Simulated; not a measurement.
## CH$_{2}$BF$_{3}$O (charge +1): single-point calculation

CH$_{2}$BF$_{3}$O, charge +1, multiplicity 2, computed with HF/def2-SVP, UHF.

The geometry was optimised with PBE0/def2-SVP.

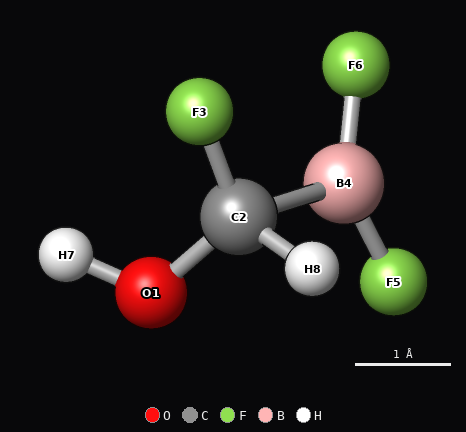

Fig. 1: The structure as given in the input (ball-and-stick view, seen at a tilt; atoms are numbered from 1 in the order of the input). Bond lengths as drawn: B–C 1.79 Å, B–F 1.27 Å, C–F 1.30 Å, C–H 1.12 Å, C–O 1.31 Å and H–O 0.98 Å.

## The input
```yaml
crystal:
  periodic: [false, false, false]
  atoms:
    - {symbol: O, position_ang: [0.062964, -1.427129, 0.105197]}
    - {symbol: C, position_ang: [0.595000, -0.226120, 0.054714]}
    - {symbol: F, position_ang: [1.184934, 0.202797, 1.132847]}
    - {symbol: B, position_ang: [-0.741507, 0.870487, -0.400137]}
    - {symbol: F, position_ang: [-1.306741, 0.572626, -1.502278]}
    - {symbol: F, position_ang: [-0.929614, 1.814609, 0.434941]}
    - {symbol: H, position_ang: [0.048642, -1.817397, 1.006834]}
    - {symbol: H, position_ang: [1.178522, -0.046973, -0.887818]}
basis:
  gaussian:
    orbitals: def2-SVP
magnetization:
  spin_polarized: true
  initial_magnetization: 1
total_charge: 1
hamiltonian:
  xc: hf
```

Hardware: 1 thread of Arm Neoverse V1, 24 GiB of memory available, shared host.

Command:
```bash
dft run input.yaml --threads 1 --pin off --max-ram 3480MiB --events-out events.jsonl --progress --plain --runs-dir runs
```

## The program's output
```
Functional definition: HF
  name "HF"
  exchange = exact_x
  correlation = 0
907 factors; integrals over basis functions are off by at most 1.3e-3 eV
mean field evaluation 1: about -11866.2077 eV, gradient 4.0e1 eV
mean field evaluation 2: about -11866.3336 eV, gradient 4.0e1 eV
mean field evaluation 4: about -11872.0723 eV, gradient 2.7e0 eV
mean field evaluation 8: about -11872.1694 eV, gradient 4.9e-1 eV
mean field evaluation 16: about -11872.1800 eV, gradient 2.1e-5 eV
mean field -11872.17995724 eV, -436.2945661759 hartree, gradient 2.1e-5 eV, S^2 0.765932; 0 other end points of the search recorded, 0 dependent functions left out
reference -11872.17995724 eV, -436.2945661759 hartree; 24, 23 occupied and 70, 71 virtual orbitals, 907 factors
Total energy: -11872.17995724 eV, -436.2945661759 hartree
```

## Summary

```json
{"quantity": "outcome", "value": "converged"}
{"quantity": "total energy", "value": "−436.294566 hartree"}
{"quantity": "basis functions", "value": "94"}
{"quantity": "⟨S²⟩", "value": "0.766"}
{"quantity": "SCF solution under orbital rotations", "value": "stable"}
{"quantity": "wall time", "value": "1.7 s"}
{"quantity": "peak memory", "value": "0.19 GiB"}
```
